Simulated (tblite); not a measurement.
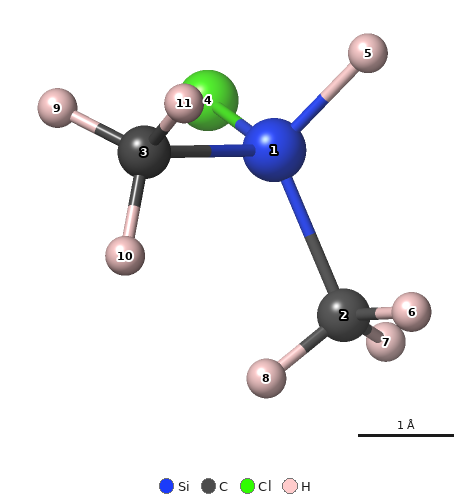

**Figure 1.** The starting structure (ball-and-stick view, seen at a tilt; atoms are numbered from 1 in the order of the input). Bond lengths as drawn: Cl–Si 2.09 Å, C–H 1.09 to 1.16 Å, C–Si 1.88 to 1.89 Å and H–Si 1.48 Å.

**Run report: C₂H₇ClSi, geometry relaxation**

System: C₂H₇ClSi, SMILES C[SiH](C)Cl.
Method: GFN2-xTB geometry optimisation, gas phase (tblite 0.8.0).

Input file:
```
{"job": {"kind": "relax", "xc": "GFN2-xTB", "basis": "xTB"}, "charge": 0, "multiplicity": 1}
Si    -0.009776     0.772268     0.090537
C      1.517297    -0.334332     0.016555
C     -1.463945    -0.418219    -0.043092
Cl    -0.021640     2.229831    -1.407496
H     -0.123115     1.456730     1.397564
H      1.634326    -0.700328     1.057835
H      2.388343     0.208399    -0.391007
H      1.249978    -1.180531    -0.609574
H     -2.215150    -0.052720    -0.747680
H     -1.078559    -1.459382    -0.361742
H     -1.843906    -0.521858     0.975298
```

The first line tells a small driver script what to run in tblite; the rest is the geometry in Å.

Machine: 1 CPU thread, shared host.

Launch command:
```bash
OMP_NUM_THREADS=1 python <driver script> task.json out
```

Output:
```
step      E/eV     max force
  0    -385.14382    1.845
  1    -385.25483    0.835
  2    -385.32087    1.042
  3    -385.34626    0.598
  4    -385.36420    0.260
  5    -385.37125    0.325
  6    -385.39066    0.484
  7    -385.40042    0.325
  8    -385.40652    0.206
  9    -385.40996    0.189
 10    -385.41424    0.240
 11    -385.41875    0.223
 12    -385.42255    0.156
 13    -385.42542    0.148
 14    -385.42838    0.191
 15    -385.43244    0.240
 16    -385.43709    0.214
 17    -385.44026    0.161
 18    -385.44165    0.093
 19    -385.44246    0.091
 20    -385.44348    0.101
 21    -385.44513    0.167
 22    -385.44729    0.174
 23    -385.44903    0.100
 24    -385.44981    0.053
 25    -385.45016    0.065
 26    -385.45050    0.073
 27    -385.45086    0.062
 28    -385.45117    0.041
 29    -385.45141    0.044
 30    -385.45169    0.054
 31    -385.45213    0.067
 32    -385.45279    0.072
 33    -385.45352    0.072
 34    -385.45410    0.058
 35    -385.45445    0.051
 36    -385.45473    0.054
 37    -385.45504    0.047
 38    -385.45534    0.055
 39    -385.45565    0.062
 40    -385.45605    0.068
 41    -385.45671    0.092
 42    -385.45781    0.124
 43    -385.45939    0.137
 44    -385.46120    0.117
 45    -385.46313    0.103
 46    -385.46557    0.127
 47    -385.46630    0.254
 48    -385.47148    0.178
 49    -385.47325    0.150
 50    -385.47456    0.089
 51    -385.47580    0.108
 52    -385.47660    0.106
 53    -385.47787    0.086
 54    -385.47862    0.067
 55    -385.47896    0.071
 56    -385.47939    0.063
 57    -385.47969    0.043
 58    -385.48017    0.021
 59    -385.48039    0.026
 60    -385.48053    0.027
 61    -385.48062    0.022
 62    -385.48070    0.028
 63    -385.48082    0.037
 64    -385.48095    0.034
 65    -385.48103    0.020
 66    -385.48106    0.016
 67    -385.48109    0.018
 68    -385.48113    0.027
 69    -385.48122    0.040
 70    -385.48140    0.054
 71    -385.48171    0.063
 72    -385.48214    0.064
 73    -385.48265    0.069
 74    -385.48317    0.062
 75    -385.48368    0.066
 76    -385.48371    0.109
 77    -385.48443    0.064
 78    -385.48466    0.036
 79    -385.48487    0.034
 80    -385.48491    0.030
 81    -385.48500    0.029
 82    -385.48543    0.036
 83    -385.48561    0.038
 84    -385.48589    0.033
 85    -385.48609    0.032
 86    -385.48622    0.022
 87    -385.48632    0.025
 88    -385.48637    0.014
 89    -385.48639    0.008
 90    -385.48640    0.009
 91    -385.48641    0.011
 92    -385.48642    0.011
 93    -385.48644    0.011
 94    -385.48645    0.008
 95    -385.48645    0.007
```

Trajectory as extended XYZ (Å, eV, eV/Å), 9 of the 25 frames kept, from step=0 to step=95:
```
11
Properties=species:S:1:pos:R:3:forces:R:3 step=0 energy=-385.14382
Si   -0.0098    0.7723    0.0905   -0.0240   0.9690  -0.2260
C     1.5173   -0.3343    0.0166   -0.0890   0.3230   0.3520
C    -1.4639   -0.4182   -0.0431    0.5280  -1.2850  -0.3210
Cl   -0.0216    2.2298   -1.4075    0.0110  -0.5690   0.5550
H    -0.1231    1.4567    1.3976    0.1100   0.0930  -0.2740
H     1.6343   -0.7003    1.0578    0.5610   0.1760  -0.8600
H     2.3883    0.2084   -0.3910   -0.3040  -0.6770   0.5350
H     1.2500   -1.1805   -0.6096    0.4870  -0.0530  -0.0460
H    -2.2152   -0.0527   -0.7477    0.0190  -0.4250   0.4090
H    -1.0786   -1.4594   -0.3617   -0.8830   1.5840   0.3370
H    -1.8439   -0.5219    0.9753   -0.4150  -0.1350  -0.4630
11
Properties=species:S:1:pos:R:3:forces:R:3 step=12 energy=-385.42255
Si   -0.0240    0.7663    0.1172    0.0310  -0.0580   0.1160
C     1.5423   -0.3203    0.0308   -0.0960  -0.0060  -0.0280
C    -1.5123   -0.4178   -0.0322    0.0500   0.0630   0.0380
Cl   -0.0248    2.1462   -1.3645   -0.0040  -0.0130  -0.1250
H    -0.0754    1.5571    1.3523    0.0100  -0.0630   0.0030
H     1.7684   -0.7305    1.0123    0.0740   0.0680  -0.0570
H     2.4207    0.2032   -0.3404   -0.0860   0.0240   0.1230
H     1.3697   -1.1666   -0.6307    0.0540   0.0060  -0.0320
H    -2.2809   -0.0740   -0.7184    0.0590   0.0600   0.0060
H    -1.1635   -1.3839   -0.3797   -0.0860  -0.1100  -0.0710
H    -1.9864   -0.5797    0.9305   -0.0070   0.0280   0.0260
11
Properties=species:S:1:pos:R:3:forces:R:3 step=24 energy=-385.44981
Si   -0.0206    0.7151    0.1383   -0.0130  -0.0460  -0.0240
C     1.5782   -0.3100    0.0414    0.0030  -0.0100  -0.0040
C    -1.5495   -0.4094   -0.0201   -0.0230  -0.0460  -0.0140
Cl   -0.0348    2.0060   -1.4334    0.0090   0.0180   0.0150
H    -0.0573    1.5144    1.3680   -0.0100  -0.0010  -0.0460
H     1.8316   -0.7463    1.0033   -0.0030   0.0210  -0.0130
H     2.4184    0.2997   -0.2809   -0.0050  -0.0180   0.0470
H     1.4799   -1.1279   -0.6683    0.0100   0.0140  -0.0140
H    -2.2871    0.0191   -0.6931   -0.0150   0.0310   0.0370
H    -1.2904   -1.3884   -0.4155    0.0310   0.0110   0.0020
H    -2.0346   -0.5723    0.9374    0.0150   0.0250   0.0120
11
Properties=species:S:1:pos:R:3:forces:R:3 step=36 energy=-385.45473
Si   -0.0187    0.6903    0.1052   -0.0350   0.0410   0.0000
C     1.5945   -0.3128    0.0418   -0.0250   0.0140   0.0030
C    -1.5660   -0.4119   -0.0143    0.0030   0.0140   0.0010
Cl   -0.0227    1.9973   -1.4555    0.0030  -0.0410   0.0040
H    -0.0753    1.5038    1.3234    0.0210   0.0160   0.0060
H     1.8129   -0.7697    1.0015   -0.0120  -0.0180   0.0120
H     2.4334    0.3271   -0.2154    0.0290  -0.0040   0.0070
H     1.5518   -1.1082   -0.6974   -0.0110   0.0080  -0.0180
H    -2.3251    0.0460   -0.6418   -0.0120   0.0080   0.0040
H    -1.3425   -1.3876   -0.4338    0.0220  -0.0280  -0.0260
H    -2.0085   -0.5744    0.9636    0.0170  -0.0110   0.0080
11
Properties=species:S:1:pos:R:3:forces:R:3 step=48 energy=-385.47148
Si   -0.0270    0.7016    0.0399    0.0450   0.1390   0.0820
C     1.5817   -0.3012    0.0714   -0.0950  -0.0100   0.0360
C    -1.5647   -0.4142    0.0188    0.0790   0.0060   0.0150
Cl    0.0086    1.8586   -1.6293   -0.0460  -0.0040  -0.0200
H    -0.0387    1.6104    1.1940   -0.0780  -0.0080  -0.0410
H     1.6266   -0.9387    0.9468    0.0240  -0.0640   0.0220
H     2.4468    0.3517    0.0953    0.0580   0.0210  -0.0210
H     1.6616   -0.9290   -0.8085    0.0720  -0.0870  -0.0560
H    -2.4219    0.0964   -0.3989   -0.1230   0.1260  -0.0280
H    -1.4118   -1.3083   -0.5752    0.0650  -0.0800  -0.0360
H    -1.8274   -0.7274    1.0228   -0.0030  -0.0390   0.0480
11
Properties=species:S:1:pos:R:3:forces:R:3 step=60 energy=-385.48053
Si   -0.0216    0.7271    0.0222   -0.0030  -0.0050  -0.0120
C     1.5697   -0.3088    0.0852    0.0080   0.0000   0.0010
C    -1.5465   -0.4062    0.0347    0.0040  -0.0090  -0.0140
Cl   -0.0109    1.8016   -1.7014   -0.0060   0.0110  -0.0090
H    -0.0761    1.6857    1.1296    0.0020  -0.0020  -0.0030
H     1.5415   -1.0256    0.8997    0.0110   0.0050   0.0150
H     2.4424    0.3218    0.2304    0.0080  -0.0110  -0.0020
H     1.7212   -0.8651   -0.8372   -0.0150   0.0130   0.0140
H    -2.4441    0.1232   -0.2724    0.0100   0.0100   0.0160
H    -1.4179   -1.2477   -0.6422   -0.0150   0.0050   0.0150
H    -1.7237   -0.8061    1.0287   -0.0040  -0.0170  -0.0200
11
Properties=species:S:1:pos:R:3:forces:R:3 step=72 energy=-385.48214
Si   -0.0196    0.7293    0.0089   -0.0160   0.0140  -0.0330
C     1.5694   -0.3059    0.0971   -0.0040  -0.0170  -0.0510
C    -1.5409   -0.4084    0.0273    0.0040  -0.0160  -0.0230
Cl   -0.0192    1.8042   -1.7167    0.0080  -0.0200   0.0180
H    -0.0775    1.6902    1.1124   -0.0060   0.0210   0.0180
H     1.5291   -1.0057    0.9247    0.0330  -0.0010   0.0550
H     2.4480    0.3193    0.2291   -0.0120  -0.0210  -0.0020
H     1.7134   -0.8873   -0.8107    0.0130   0.0210  -0.0050
H    -2.4484    0.1390   -0.2126    0.0070  -0.0190  -0.0040
H    -1.4450   -1.2213   -0.6902   -0.0140   0.0560   0.0170
H    -1.6756   -0.8536    1.0079   -0.0120  -0.0170   0.0100
11
Properties=species:S:1:pos:R:3:forces:R:3 step=84 energy=-385.48589
Si   -0.0202    0.7184    0.0175   -0.0150   0.0190   0.0220
C     1.5770   -0.3051    0.1179   -0.0190  -0.0060   0.0220
C    -1.5502   -0.4082    0.0020   -0.0060  -0.0070   0.0270
Cl   -0.0108    1.7953   -1.7045    0.0160   0.0030  -0.0130
H    -0.0804    1.6788    1.1246   -0.0130  -0.0140  -0.0120
H     1.6162   -0.8800    1.0380    0.0000   0.0080   0.0090
H     2.4553    0.3334    0.0916    0.0060  -0.0060  -0.0090
H     1.6561   -1.0071   -0.7074    0.0070   0.0000  -0.0330
H    -2.4639    0.1661   -0.1247    0.0130   0.0080  -0.0140
H    -1.5033   -1.1303   -0.8097   -0.0050   0.0060   0.0130
H    -1.6421   -0.9614    0.9319    0.0170  -0.0100  -0.0130
11
Properties=species:S:1:pos:R:3:forces:R:3 step=95 energy=-385.48645
Si   -0.0218    0.7229    0.0166    0.0010  -0.0050   0.0010
C     1.5726   -0.3048    0.1201    0.0020  -0.0010   0.0010
C    -1.5475   -0.4088    0.0051   -0.0020  -0.0030  -0.0010
Cl    0.0081    1.7886   -1.7125   -0.0010   0.0040  -0.0050
H    -0.0956    1.6870    1.1181    0.0010   0.0000   0.0010
H     1.6092   -0.8831    1.0382    0.0010   0.0020  -0.0030
H     2.4537    0.3304    0.0961   -0.0020  -0.0030   0.0020
H     1.6514   -1.0013   -0.7111   -0.0010   0.0020   0.0030
H    -2.4633    0.1656   -0.1034    0.0020  -0.0050   0.0020
H    -1.5097   -1.1194   -0.8170   -0.0010   0.0050   0.0030
H    -1.6230   -0.9772    0.9270    0.0000   0.0040  -0.0040
```

Key numbers:

- outcome: converged
- total energy: −385.4865 eV
- wall time: 0.97 s
- peak memory: 0.18 GiB

Hardware: one thread of Arm Neoverse V2. The machine was shared with other jobs.
